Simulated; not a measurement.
# SnSe2 monolayer (2H): optical mode 3 E' to A1 single part against strain, fitted and tested on a withheld row

System: SnSe2 monolayer (2H), 1 Sn and 2 Se in the cell.

Method: DFT PBE, scalar-relativistic, plane waves, PAW; PAW set soft_1. Settings shared by all rows: cutoff 420 eV, Gaussian occupations, smearing width 0.1 eV. The width is clamped, so the contraction across the strain that a free sheet shows is left out. These are harmonic frequencies at zero temperature: anharmonic shifts, linewidths and thermal expansion are left out. Spin-orbit coupling is left out, which can matter for the heavy elements here. The starting cell was built on a prototype and not taken from a measurement. Only the zone centre was solved, so an instability at another wavevector cannot show here.

Optical modes are counted from below at rest and tracked from member to member by their patterns, and modes that stay within 0.3 cm⁻¹ of each other stand once; imaginary frequencies occur in the series; the cell is clamped and the atoms are relaxed; all runs use 12×12×1 k points and Gaussian smearing of 0.1 eV.

Results; the value marked ? is withheld:

| strain (%) | optical mode 3 E' to A1 single part (cm⁻¹) |
| --- | --- |
| -3 | 136.71 |
| -2 | 134.83 |
| -1 | 132.63 |
| 0 | 130.19 |
| 1 | ? |
| 2 | 124.55 |
| 3 | 121.28 |
| 4 | 117.73 |
| 5 | 113.79 |

**Question.** Fit the rows given and predict the optical mode 3 E' to A1 single part at strain = 1 %.

**Law.** A mode that keeps its pattern shifts smoothly with strain, linearly at first; a cubic holds the slope and its change. In symbols, ω = c0 + c1 x + c2 x² + c3 x³, x in %, with optical mode 3 E' to A1 single part in cm⁻¹.

**Fit.** Least squares on 8 rows gives c0 = 130.21, c1 = -2.5519, c2 = -0.13386 and c3 = -0.0024158.

| strain (%) | computed | fit | computed − fit |
| --- | --- | --- | --- |
| -3 | 136.71 | 136.726 | -0.016 |
| -2 | 134.83 | 134.798 | 0.032 |
| -1 | 132.63 | 132.630 | 0.000 |
| 0 | 130.19 | 130.210 | -0.020 |
| 2 | 124.55 | 124.551 | -0.001 |
| 3 | 121.28 | 121.284 | -0.004 |
| 4 | 117.73 | 117.706 | 0.024 |
| 5 | 113.79 | 113.802 | -0.012 |

At zero strain the mode shifts by -2.55 cm⁻¹, or -1.96 %, for each percent of strain.

**Prediction.** At strain = 1 % the law predicts 127.522 cm⁻¹. The computed value is 127.49 cm⁻¹, 0.032 below the prediction (under 0.1 % of it). The row lies between fitted rows, so this is an interpolation. The miss is 1.8 times the rms residual of the fit, 0.017.

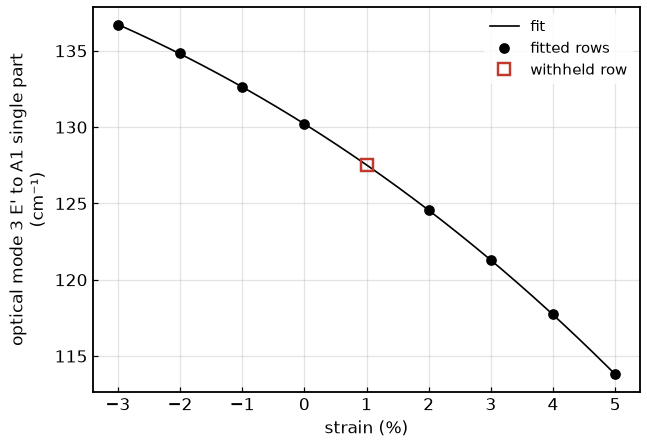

The rows, the fitted law and the withheld row.

Wall times in the study that this comes from, which may hold more runs than are used here (PBE, SnSe2, 3 atoms, cutoff 420 eV), all on 4 threads of Arm Neoverse V1, shared host:

| run | k-mesh | runs | wall time |
| --- | --- | --- | --- |
| cell relaxation | 6×6×1 | 1 | 14 s |
| cell relaxation | 12×12×1 | 2 | 24 to 27 s each |
| DFPT phonons | 12×12×1 | 9 | 99 s to 2.6 min each |
| relaxation of atoms | 12×12×1 | 8 | 44 to 57 s each |

[Hosts, paths, dates, database ids (printed as entryN), source tags and the programs' standing remarks are cut or masked in the printed files.]
